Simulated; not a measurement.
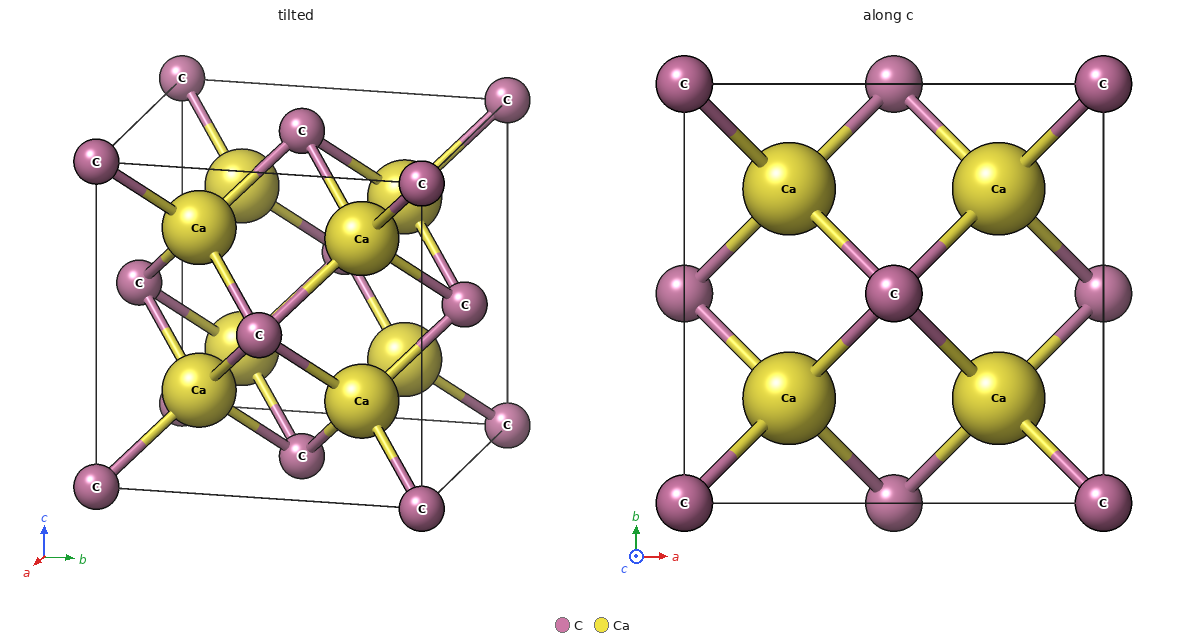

Ball-and-stick drawing of the structure, looking slightly off an axis and along the c axis. The box is the conventional unit cell; atoms on or close to its faces, edges and corners are drawn wherever they repeat.

Ca2C, antifluorite, space group Fm-3m (No. 225), a = 6.052 Å, b = 6.052 Å, c = 6.052 Å, α = 90.00°, β = 90.00°, γ = 90.00°. Provenance: a structure type filled with these elements by a generator (whether the compound takes this form wasn't checked). The cell was then strained or its atoms displaced on purpose. It was the input of a calculation with the program.

This one geometry was computed with an electronic-structure code (DFT, plane waves, PAW) at three levels of theory: HSE06, PBE and r2SCAN. It was relaxed with r2SCAN and then strained.

Q: How does the band gap change with the level of theory?

A: PBE: a gap of 0.09 eV, direct; r2SCAN: a gap of 0.29 eV, direct; HSE06: a gap of 0.72 eV, direct.

Q: Collect the results in a table.

A:
| level | cutoff (eV) | k-mesh of the run's cell | gap (eV) | pressure (GPa) |
| --- | --- | --- | --- | --- |
| HSE06 | 420 | 6×6×6 | 0.72 | 7.4 |
| PBE | 420 | 8×8×8 | 0.09 | 7.5 |
| r2SCAN | 500 | 8×8×8 | 0.29 | 6.9 |

Gaps are taken on the k-mesh, the band path or extra points of each run.

Wall time of the runs with 3 atoms in the input: PBE single point, 1.3 s; r2SCAN single point, 2.6 s; HSE06 single point, 54 s. They ran on 4 threads (processor not recorded). Launch command: `dft run input.yaml --threads 4 --pin off --max-ram 3686MiB --backend cpu --events-out ev --progress --plain --runs-dir out`. Each time covers all that its run computed. The program was a development build.
